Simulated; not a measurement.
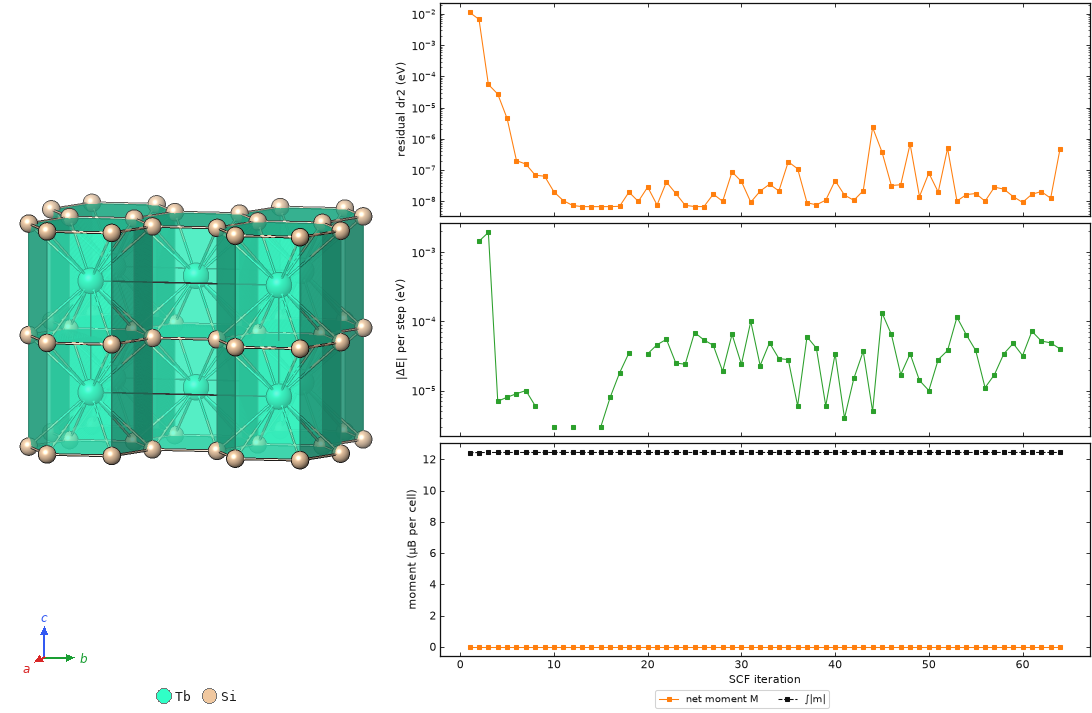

Beside the plot: the structure in its conventional cell.

The plot shows the SCF iterations of a calculation: density residual dr2, step-to-step change of the Harris–Foulkes energy, magnetic moments. The run starts from the density of an earlier run. Energy differences below 3 × 10⁻⁶ eV aren't drawn. dr2 is the charge part; the magnetisation has a residual of its own.

Program: an electronic-structure code.

```
crystal:
  lattice:
    - [4.0174668892, -0.15442567, 0.0]
    - [-2.1424699977, 3.7108668899, 3.9874519046]
    - [0.0, 0.0, 7.9749038092]
  atoms:
    - { symbol: Tb, position: [0.0, 0.0, 1.0], spin: 6.0 }
    - { symbol: Si, position: [0.343613025, 0.6718065125, 0.9140967437] }
    - { symbol: Si, position: [0.656386975, 0.3281934875, 0.0859032563] }
    - { symbol: Tb, position: [0.0, 0.0, 0.5], spin: -6.0 }
    - { symbol: Si, position: [0.343613025, 0.6718065125, 0.4140967437] }
    - { symbol: Si, position: [0.656386975, 0.3281934875, 0.5859032563] }
basis:
  ecutwfc: 420
  ecutrho_ratio: 4
kpoints:
  mp_grid: { grid: [8, 8, 4] }
hamiltonian:
  xc: pbe
  hubbard: { sites: [{ species: Tb, l: f, u_eff: 6.0 }] }
scf:
  occupations: { method: gaussian, width: 0.05 }
  lower_state_search: "off"
output:
  forces: true
  stress: true
  eigenvalues: true
  populations: true
  hubbard: { sites: [{ species: Tb, l: f }] }
magnetization:
  spin_polarized: true
checkpoint:
  read: start.run
  write: ck
  compress: false
  write_wavefunctions: false
  write_every: 100000
```

Launched with:
```bash
dft run input.yaml --threads 2 --pin off --max-ram 2662MiB --backend cpu --events-out ev --progress --plain --runs-dir out
```

Did the calculation converge?

Answer. It was still iterating, at step 64, when the time limit ended it. The residual wanders between about 9 × 10⁻⁹ and 5 × 10⁻⁷ over the last 15 steps, with no lasting fall.

How do the moments develop?

Answer. The net moment stays at 0.00 μB per cell, though in an unconverged run this needn't be final.

Run time: the PBE+U single point behind this (6 atoms in its input) was stopped at its time limit after 6 min of wall time on 2 threads of Arm Neoverse V1, with a peak memory of 0.96 GiB. The host was shared with other jobs. The program was a development build.
